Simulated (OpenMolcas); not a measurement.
# C2H5B (SMILES BC=C), step by step

Wanted: a single-point energy (HF/ANO-RCC-MB), then the energy (CASSCF(2,2)/ANO-RCC-VDZP), then an energy scan (CASPT2(2,2)/ANO-RCC-VDZP), then the energy along one coordinate (SC-NEVPT2(2,2)/ANO-RCC-VDZP), then an energy scan (MC-PDFT[tPBE](2,2)/ANO-RCC-VDZP) of C2H5B. 

The results are computed with OpenMolcas 26.06.

### 1 Starting point

C2H5B has 8 atoms, charge 0, and is taken as a singlet. As SMILES, `BC=C`. The coordinates come from a PBE0-D4/def2-TZVP relaxation.

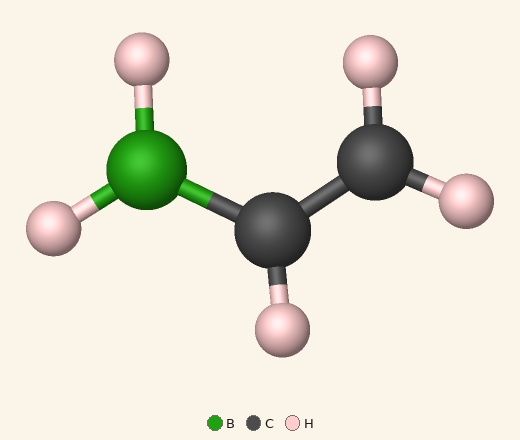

The structure, seen from a chosen angle (boron green, carbon dark grey, hydrogen pink).

### 2 A single-point energy at HF/ANO-RCC-MB (DKH2) (run 1)

coord.xyz reads:

```xyz
8

B     -0.619200     0.876300    -0.693900
C      0.322000     0.273500     0.357500
C      0.459500    -1.054300     0.465500
H     -1.226400     0.135900    -1.414800
H     -0.762800     2.058300    -0.813400
H      0.897400     0.899500     1.037300
H     -0.092700    -1.722500    -0.189400
H      1.114300    -1.523800     1.195500
```

step1.inp reads:

```
&GATEWAY
Coord=coord.xyz
Basis=ANO-RCC-MB
Group=NoSym
&SEWARD
&SCF
PrOrbitals=0
&LOCALISATION
Occupied
Freeze
Pipek-Mezey
&LOCALISATION
FileOrb=$Project.LocOrb
Virtual
Pipek-Mezey
```

Started as:

```
$ export MOLCAS_MEM=1860
$ pymolcas step1.inp > step1.log
```

Output (excerpt; [...] marks lines left out):

```text
--- Start Module: gateway ---
[...]
--- Stop Module: gateway /rc=_RC_ALL_IS_WELL_ ---
[...]
      Basis functions           20
[...]
       Convergence after  10 Iterations
[...]
::    Total SCF energy                               -103.1923315580
[...]
      Total spin, S                                     0.0000000000
[...]
      Total electronic charge=   22.000000
      Total            charge=   -0.000000
[...]
      Dipole Moment (debye):
      Origin of the operator (angstrom)=    0.0622    0.0031    0.0512
                   X=  6.1117E-01               Y= -9.7306E-01               Z=  6.6183E-01           Total=  1.3260E+00
      Quadrupole Moment (debye*angstrom):
[...]
--- Start Module: localisation ---
[...]
--- Stop Module: localisation /rc=_RC_ALL_IS_WELL_ ---
--- Start Module: localisation ---
[...]
--- Stop Module: localisation /rc=_RC_ALL_IS_WELL_ ---
[...]
```

It took 2.3 s on 1 thread of Arm Neoverse V1, shared host; peak memory 0.37 GiB.

### 3 The energy at CASSCF(2,2)/ANO-RCC-VDZP (DKH2) (run 2)

coord.xyz is that of step 2.

step2.inp reads:

```
* C2H5B CASSCF

&GATEWAY
  Coord=coord.xyz
  Basis=ANO-RCC-MB
  Group=NoSym

&SEWARD

&RASSCF
  FileOrb=$CurrDir/step1.LocOrb
  Alter=2
  1 9 11
  1 12 19
  Spin=1
  Nactel=2 0 0
  Inactive=10
  Ras2=2
  OrbListing=Nothing
>>> COPY $Project.RunFile RUNFIL1
>>> COPY $Project.RasOrb INPORB

&GATEWAY
  Coord=coord.xyz
  Basis=ANO-RCC-VDZP
  Group=NoSym

&SEWARD
>>> COPY $Project.RunFile RUNFIL2

&EXPBAS

&RASSCF
  FileOrb=$Project.ExpOrb
  Spin=1
  Nactel=2 0 0
  Inactive=10
  Ras2=2
  OrbListing=Nothing
  OrbAppear=Compact
```

Started as:

```
$ export MOLCAS_MEM=1860
$ pymolcas step2.inp > step2.log
```

Output (excerpt; [...] marks lines left out):

```text
--- Start Module: gateway ---
[...]
      Basis functions           20
[...]
      Number of active orbitals                  2
[...]
      Spin quantum number                      0.0
[...]
      Active orbitals                            2
[...]
      Number of CSFs                             3
[...]
      Number of root(s) required                 1
[...]
      Convergence after  9 iterations
[...]
      printout of CI-coefficients larger than  0.05 for root  1
      energy=    -103.201630
      conf/sym  11     Coeff  Weight
             1  20   0.99723 0.99446
             3  02  -0.07442 0.00554
      Natural orbitals and occupation numbers for root  1
      sym 1:   1.988922   0.011078
      ************************************************************************************************************************
      *                                                    Final results                                                     *
[...]
::    RASSCF root number  1 Total energy:   -103.20163043
[...]
      Basis functions           67
[...]
      Convergence after 13 iterations
[...]
::    RASSCF root number  1 Total energy:   -103.37243758
[...]
      Total electronic charge=   22.000000
      Total            charge=   -0.000000
[...]
```

Wall time 10 s (1 thread of Arm Neoverse V1, shared host); peak memory 0.42 GiB.

### 4 An energy scan at CASPT2(2,2)/ANO-RCC-VDZP (DKH2, ipea shift 0.25 Eh, pt2 variant SS) (run 3)

step3.input reads:

```
>>> COPY $CurrDir/step2.RasOrb $Project.RasOrb
>>> ForEach K in (1, 2, 3, 4, 5, 6, 7, 8, 9)

&gateway
  coord=$CurrDir/point$K.xyz
  basis=ANO-RCC-VDZP
  group=NoSym

&seward

&rasscf
  fileorb=$Project.RasOrb
  spin=1
  nactel=2 0 0
  inactive=10
  ras2=2
  orblisting=Nothing
  orbappear=Compact

&caspt2
  imaginary=0.2
  frozen=3
>>> EndDo
```

Started as:

```
$ export MOLCAS_MEM=1860
$ pymolcas step3.input > step3.log
```

Output:

```text
--- Start Module: gateway ---

                                              &GATEWAY

                       available to each process: 1.9 GB of memory, 1 thread

++    Symmetry information:
      ---------------------

                    Character Table for C1

                             E
                    a        1  x, y, xy, Rz, z, xz, Ry, yz, Rx, I
--

++    Basis set information:
      ----------------------

      Basis set label: B.ANO-RCC...3S2P1D.

      Electronic valence basis set:
      ------------------
      Associated Effective Charge   5.000000 au
      Associated Actual Charge      5.000000 au
      Nuclear Model: Point charge

      Shell  nPrim  nBasis  Cartesian Spherical Contaminant
         s      14       3        X
         p       9       2        X
         d       5       1                 X

      Basis set label: C.ANO-RCC...3S2P1D.

      Electronic valence basis set:
      ------------------
      Associated Effective Charge   6.000000 au
      Associated Actual Charge      6.000000 au
      Nuclear Model: Point charge

      Shell  nPrim  nBasis  Cartesian Spherical Contaminant
         s      14       3        X
         p       9       2        X
         d       4       1                 X

      Basis set label: H.ANO-RCC...2S1P.

      Electronic valence basis set:
      ------------------
      Associated Effective Charge   1.000000 au
      Associated Actual Charge      1.000000 au
      Nuclear Model: Point charge

      Shell  nPrim  nBasis  Cartesian Spherical Contaminant
         s       8       2        X
         p       4       1        X
--

++    Molecular structure info:
      -------------------------

                    ************************************************
                    **** Cartesian Coordinates / bohr, angstrom ****
                    ************************************************

     Center  Label                x              y              z                     x              y              z
        1      B1              -0.992206       1.542022      -1.112538             -0.525053       0.816003      -0.588730
        2      C2               0.608492       0.516840       0.675577              0.322000       0.273500       0.357500
        3      C3               0.868329      -1.992338       0.879668              0.459500      -1.054300       0.465500
[... 4 lines of this table left out ...]
        8      H8               2.105722      -2.879565       2.259168              1.114300      -1.523800       1.195500

                    ***************************************
                    *    InterNuclear Distances / bohr    *
                    ***************************************

               1 B1            2 C2            3 C3            4 H4            5 H5            6 H6
    1 B1       0.000000
    2 C2       2.609711        0.000000
    3 C3       4.463427        2.530839        0.000000
    4 H4       2.264978        4.197293        4.985957        0.000000
    5 H5       2.261383        4.263871        6.537176        3.905945        0.000000
    6 H6       4.085620        2.057190        3.935010        6.066691        4.893663        0.000000
    7 H7       4.924320        3.988662        2.053038        4.459417        7.181717        5.781442
    8 H8       6.365217        4.035470        2.054588        7.040534        8.281703        4.607389

               7 H7            8 H8
    7 H7       0.000000
    8 H8       3.491792        0.000000

                    *******************************************
                    *    InterNuclear Distances / angstrom    *
                    *******************************************

               1 B1            2 C2            3 C3            4 H4            5 H5            6 H6
    1 B1       0.000000
    2 C2       1.380999        0.000000
    3 C3       2.361944        1.339262        0.000000
    4 H4       1.198574        2.221112        2.638455        0.000000
    5 H5       1.196673        2.256343        3.459324        2.066937        0.000000
    6 H6       2.162017        1.088618        2.082317        3.210355        2.589615        0.000000
    7 H7       2.605838        2.110709        1.086421        2.359822        3.800401        3.059408
    8 H8       3.368328        2.135479        1.087241        3.725690        4.382489        2.438125

               7 H7            8 H8
    7 H7       0.000000
    8 H8       1.847777        0.000000

                    **************************************
                    *    Valence Bond Angles / degree    *
                    **************************************
                          Atom centers                 Phi
                      2 C2       1 B1       4 H4       118.70
                      2 C2       1 B1       5 H5       122.01
                      4 H4       1 B1       5 H5       119.29
                      1 B1       2 C2       3 C3       120.51
                      1 B1       2 C2       6 H6       121.75
                      3 C3       2 C2       6 H6       117.74
                      2 C2       3 C3       7 H7       120.60
                      2 C2       3 C3       8 H8       122.96
                      7 H7       3 C3       8 H8       116.44

[... 151 lines left out ...]
      Convergence after 13 iterations
[... 12 lines left out ...]
      conf/sym  11     Coeff  Weight
[... 14 lines left out ...]
      RASSCF energy for state  1                   -103.35082702
[... 42 lines left out ...]
      Dipole Moment (debye):
[... 103 lines left out ...]
      Imaginary shift                            0.20
[... 50 lines left out ...]
      Total energy:            -103.7023034260
[... 297 lines left out ...]
                                         RASSCF iterations: Energy and convergence statistics
[... 21 lines left out ...]
      energy=    -103.372421
[... 11 lines left out ...]
++    Final optimization conditions:
[... 17 lines left out ...]
      Von Neumann Entropy (Root   1) =  0.04962
[... 88 lines left out ...]
 ###    WARNING: User changed nr of frozen orbitals.                         ###
[... 88 lines left out ...]
      Reference energy:        -103.3724214607
[... 224 lines left out ...]
      Nuclear repulsion energy =   56.40928603
[... 89 lines left out ...]
      printout of CI-coefficients larger than  0.05 for root  1
[... 9 lines left out ...]
      *                                                    Final results                                                     *
[... 19 lines left out ...]
::    RASSCF root number  1 Total energy:   -103.36732950
[... 77 lines left out ...]
      Spin density orbitals for root   1 are written to the SPDORB.1 file
[... 98 lines left out ...]
  FINAL CASPT2 RESULT:
[... 31 lines left out ...]
::    CASPT2 Root  1     Total energy:   -103.71256365
[... 282 lines left out ...]
      Note: transformation to natural orbitals
[... 8 lines left out ...]
      Natural orbitals and occupation numbers for root  1
[... 20 lines left out ...]
      Final state energy(ies):
[... 79 lines left out ...]
      Natural orbitals for root   1 are written to the RASORB.1 file
[... 72 lines left out ...]
 Compute H0 matrices for state    1
[... 34 lines left out ...]
      Reference weight:           0.88380
[... 297 lines left out ...]
      Convergence after  9 iterations
[... 12 lines left out ...]
      conf/sym  11     Coeff  Weight
[... 14 lines left out ...]
      RASSCF energy for state  1                   -103.29441691
[... 42 lines left out ...]
      Dipole Moment (debye):
[... 101 lines left out ...]
      Imaginary shift                            0.20
[... 49 lines left out ...]
      Total energy:            -103.6327806667
[... 289 lines left out ...]
                                         RASSCF iterations: Energy and convergence statistics
[... 21 lines left out ...]
      energy=    -103.248421
[... 11 lines left out ...]
++    Final optimization conditions:
[... 17 lines left out ...]
      Von Neumann Entropy (Root   1) =  0.43224
[... 88 lines left out ...]
 ###    WARNING: User changed nr of frozen orbitals.                         ###
[... 87 lines left out ...]
      Reference energy:        -103.2484207190
[... 225 lines left out ...]
      Nuclear repulsion energy =   47.70606401
[... 89 lines left out ...]
      printout of CI-coefficients larger than  0.05 for root  1
[... 9 lines left out ...]
      *                                                    Final results                                                     *
[... 19 lines left out ...]
::    RASSCF root number  1 Total energy:   -103.21587525
[... 77 lines left out ...]
      Spin density orbitals for root   1 are written to the SPDORB.1 file
[... 96 lines left out ...]
  FINAL CASPT2 RESULT:
[... 30 lines left out ...]
::    CASPT2 Root  1     Total energy:   -103.54735579
[... 282 lines left out ...]
      Note: transformation to natural orbitals
[... 8 lines left out ...]
      Natural orbitals and occupation numbers for root  1
[... 20 lines left out ...]
      Final state energy(ies):
[... 79 lines left out ...]
      Natural orbitals for root   1 are written to the RASORB.1 file
[... 72 lines left out ...]
 Compute H0 matrices for state    1
[... 32 lines left out ...]
      Reference weight:           0.88472
[... 297 lines left out ...]
      Convergence after  8 iterations
[... 12 lines left out ...]
      conf/sym  11     Coeff  Weight
[... 14 lines left out ...]
      RASSCF energy for state  1                   -103.19614662
[... 42 lines left out ...]
      Dipole Moment (debye):
[... 14 lines left out ...]
++    LoProp analysis:
      ----------------

++    Static properties:
      ------------------

      LoProp Charges per center

                   B1       C2       C3       H4       H5       H6       H7       H8
      Nuclear      5.0000   6.0000   6.0000   1.0000   1.0000   1.0000   1.0000   1.0000
      Electronic  -4.9983  -6.1064  -6.2401  -1.0006  -1.0005  -0.8817  -0.8883  -0.8841

      Total        0.0017  -0.1064  -0.2401  -0.0006  -0.0005   0.1183   0.1117   0.1159
--

      Natural Bond Order analysis for root number:  1

++    Natural Bond Order analysis
      ---------------------------
      Based on LoProp computed density
      -------------------------------------------------------------------------------------
      Atom A       Atom B       Bond Order
      -------------------------------------------------------------------------------------
      NBO located      0.994 non-bonded electrons on atom B1
      NBO located      0.998 non-bonded electrons on atom C2
      NBO located      0.998 non-bonded electrons on atom C3
      The remaining   10.635 electrons are to be considered as diffuse
--

--

      Average orbitals are written to the RASORB file
      Natural orbitals for root   1 are written to the RASORB.1 file
      Spin density orbitals for root   1 are written to the SPDORB.1 file

--- Stop Module: rasscf /rc=_RC_ALL_IS_WELL_ ---
--- Module rasscf spent 1 second ---

--- Start Module: caspt2 ---

                                              &CASPT2

                       available to each process: 1.9 GB of memory, 1 thread

 ###############################################################################
 ###    WARNING: User changed nr of frozen orbitals.                         ###
 ###############################################################################

++    Wave function specifications:
      -----------------------------

      Number of closed shell electrons          14
      Number of electrons in active shells       2
      Max number of holes in RAS1 space          0
      Max number of electrons in RAS3 space      0
      Number of inactive orbitals                7
      Number of active orbitals                  2
      Number of secondary orbitals              55
      Spin quantum number                      0.0
      State symmetry                             1
      Number of CSFs                             3
      Number of CASSCF root(s) available         1
      CASPT2 state passed to geometry opt.       1
      A file JOBMIX will be created
      This is a CASSCF or RASSCF reference function
--

++    Orbital specifications:
      -----------------------

      Symmetry species                           1
                                                 a
      Frozen orbitals                            3
      Inactive orbitals                          7
      Active orbitals                            2
      Secondary orbitals                        55
      Deleted orbitals                           0
      Number of basis functions                 67
--

++    CASPT2 specifications:
      ----------------------

      Type of calculation                        SS-CASPT2
      Fock operator                              state-specific
      IPEA shift                                 0.25
      Real shift                                 0.00
      Imaginary shift                            0.20
      The input orbitals will be transformed to quasi-canonical
--

--------------------------------------------------------------------------------
 Estimated memory requirements:
  POLY3 :                   250070
  RHS:                      301315
  SIGMA :                   336240
  PRPCTL:                        0
 Available workspace:    232487458

++ CASPT2 computation for group   1

********************************************************************************
 Multi-State initialization phase begins for group   1
--------------------------------------------------------------------------------
********************************************************************************
 Compute H0 matrices for state    1
--------------------------------------------------------------------------------
--------------------------------------------------------------------------------
 H0 matrices have been computed.

********************************************************************************
  CASPT2 EQUATION SOLUTION
--------------------------------------------------------------------------------

  Total nr of CASPT2 parameters:
   Before reduction:      131831
   After  reduction:      125277

 Variance of |WF0>:       0.9525115041

 The contributions to the second order correlation energy in atomic units.
-----------------------------------------------------------------------------------------------------------------------------
  IT.      VJTU        VJTI        ATVX        AIVX        VJAI        BVAT        BJAT        BJAI        TOTAL       RNORM
-----------------------------------------------------------------------------------------------------------------------------
   1     0.000000   -0.000016    0.000000   -0.007353   -0.012753   -0.000057   -0.046158   -0.257685   -0.324022    0.001550
   2     0.000000   -0.000016    0.000000   -0.007418   -0.012761   -0.000058   -0.046200   -0.257705   -0.324157    0.000180
   3     0.000000   -0.000016    0.000000   -0.007420   -0.012760   -0.000058   -0.046199   -0.257703   -0.324156    0.000019
   4     0.000000   -0.000016    0.000000   -0.007419   -0.012760   -0.000058   -0.046198   -0.257703   -0.324154    0.000002
-----------------------------------------------------------------------------------------------------------------------------

  FINAL CASPT2 RESULT:

      Reference energy:        -103.1961466160
      E2 (Non-variational):      -0.3241539817
      Shift correction:          -0.0024431321
      E2 (Variational):          -0.3265971138
      Total energy:            -103.5227437298
      Residual norm:              0.0000001602
      Reference weight:           0.88552

      Contributions to the CASPT2 correlation energy
      Active & Virtual Only:         -0.0000575110
      One Inactive Excited:          -0.0536176084
      Two Inactive Excited:          -0.2704788622

++ Denominators, etc.
--------------------------------------------------------------------------------------------------------------
 Report on small energy denominators, large coefficients, and large energy contributions.
CASE  SYMM ACTIVE-MIX  NON-ACTIVE INDICES          DENOMINATOR     RHS VALUE       COEFFICIENT     CONTRIBUTION
ATVX     1  Mu1.0001  Se1.013                       0.28028629     -0.00000027      0.00000075     -0.00000000
ATVX     1  Mu1.0001  Se1.014                       0.29965274     -0.00000015      0.00027587     -0.00000000
AIVX     1  Mu1.0003  In1.010 Se1.017               0.68544255      0.02006846     -0.02793713     -0.00056066
[... 7 lines of this table left out ...]
BJAIM    1  Se1.017 In1.008 Se1.037 In1.010         1.96808443     -0.06131638      0.03060832     -0.00187679
--

   (Skipping property calculation,
    use PROP keyword to activate)
--

  Total CASPT2 energies:
::    CASPT2 Root  1     Total energy:   -103.52274373

  A NEW JOBIPH FILE NAMED 'JOBMIX' IS PREPARED.
********************************************************************************
--- Stop Module: caspt2 /rc=_RC_ALL_IS_WELL_ ---

>>> END FOREACH

.##################.
.# Happy landing! #.
.##################.

    Timing: Wall=68.53 User=62.42 System=4.80
```

Run time: 69 s. Hardware: 1 thread of Arm Neoverse V1, shared host; peak memory 0.43 GiB.

The scan, from its lowest point:

```tsv
C2–B1 (Å)	energy (kJ/mol)
1.381	47.9
1.534	0.0
1.688	21.0
1.918	103.5
2.225	230.4
2.609	360.0
3.069	454.7
3.683	505.1
4.603	519.3
```

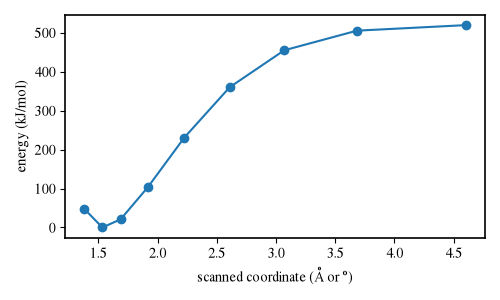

Energy along the scan.

(Continued in part 2 of 3.)
